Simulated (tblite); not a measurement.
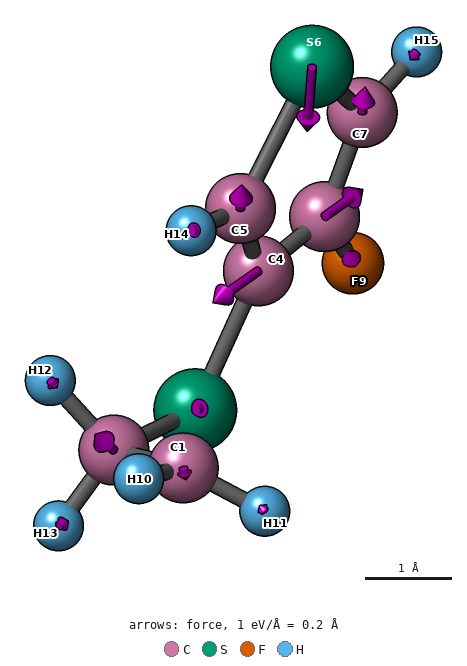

Starting geometry of C₆H₆FS₂ (multiplicity 2) with the computed forces as purple arrows. The picture is a ball-and-stick view, seen from a free direction.

All numbers below come from GFN2-xTB geometry optimisation, gas phase (tblite). 

Q: What follows when this structure is relaxed?

A: It isn't relaxed: the largest force vector, on an S atom, is 5.16 eV/Å. The final displacements have little in common with the starting forces (cosine between the two patterns 0.13). After 131 geometry steps the energy has fallen by 1.252 eV. The largest move after the best rigid fit is that of an H atom, 1.53 Å. Largest moves by element: H 1.53 Å, F 0.39 Å, C 0.38 Å, S 0.36 Å. Some distances before and after: C–S 1.782 → 1.964 Å, C–S 1.880 → 1.716 Å, C–C 1.346 → 1.427 Å, C–C 1.483 → 1.418 Å. Among the angles between lasting bonds that change: S–C–H 112.8° → 98.8°, C–S–C 81.2° → 91.6°, C–C–H 106.9° → 116.5°. Among other motions, torsion angles change about C–S by about 25°.

Timing: the GFN2-xTB geometry optimisation behind this (15 atoms in its input) took 1 s on one thread of Arm Neoverse V1, with a peak memory of 0.18 GiB. The host was shared with other jobs, which can slow a run.
